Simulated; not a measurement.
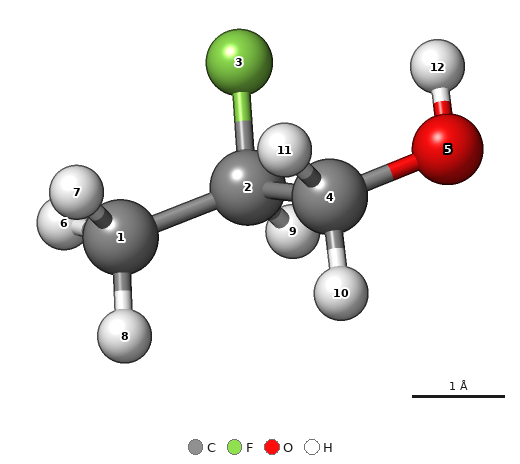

Figure 1. The starting structure (ball-and-stick view, seen at a tilt; atoms are numbered from 1 in the order of the input). Bond lengths as drawn: C–C 1.50 to 1.51 Å, C–F 1.40 Å, C–H 1.09 to 1.10 Å, C–O 1.40 Å and H–O 0.96 Å.

Molecular dynamics, with input and output: C3H7FO

The run: molecular dynamics of C3H7FO. Method and program: UKS r2SCAN, rpa/def2-SVP.

The geometry comes from this level: PBE0-D4/def2-TZVP.

### The input
```yaml
crystal:
  periodic: [false, false, false]
  atoms:
    - {symbol: C, position_ang: [-1.447652, 0.386724, -0.222562]}
    - {symbol: C, position_ang: [0.040316, 0.296481, -0.426270]}
    - {symbol: F, position_ang: [0.615047, 1.539402, -0.129293]}
    - {symbol: C, position_ang: [0.715434, -0.722374, 0.459777]}
    - {symbol: O, position_ang: [2.101577, -0.779235, 0.244266]}
    - {symbol: H, position_ang: [-1.869292, 1.181061, -0.839743]}
    - {symbol: H, position_ang: [-1.682458, 0.597411, 0.823150]}
    - {symbol: H, position_ang: [-1.924680, -0.555010, -0.503525]}
    - {symbol: H, position_ang: [0.290179, 0.092655, -1.473082]}
    - {symbol: H, position_ang: [0.315528, -1.714983, 0.237470]}
    - {symbol: H, position_ang: [0.478574, -0.490121, 1.508712]}
    - {symbol: H, position_ang: [2.444529, 0.112790, 0.354999]}
basis:
  gaussian: {orbitals: def2-SVP}
magnetization: {spin_polarized: true, initial_magnetization: 0}
hamiltonian: {xc: {name: r2SCAN}}
correlation: {method: rpa}
md: {timestep: 0.5 fs, n_steps: 20, ensemble: nvt_nose_hoover, temperature: 500, initial_velocities: maxwell_boltzmann, seed: 890}
```

Machine: 4 threads of Arm Neoverse V2, 23 GiB of memory available, shared host.

Command:
```bash
dft run in.yaml --threads 4 --pin off --events-out ev --progress --plain --max-ram 10444MiB
```

### What the program printed
```
Error: forces are implemented only for Hartree–Fock and Kohn–Sham states of molecules, for MP2, coupled cluster and FCI on these and for active spaces without a correction or with SC-NEVPT2: ask for no forces
```

### What the run reported

```json
{"quantity": "outcome", "value": "refused by the program"}
```

### Diagnosis

The program refused the input: “forces are implemented only for Hartree–Fock and Kohn–Sham states of molecules, for MP2, coupled cluster and FCI on these and for active spaces without a correction or with SC-NEVPT2: ask for no forces”

Timing: the run behind this (12 atoms in its input) lasted 0.05 s of wall time on 4 threads of Arm Neoverse V2. The machine was shared, so the time is rough. The program was a development build.
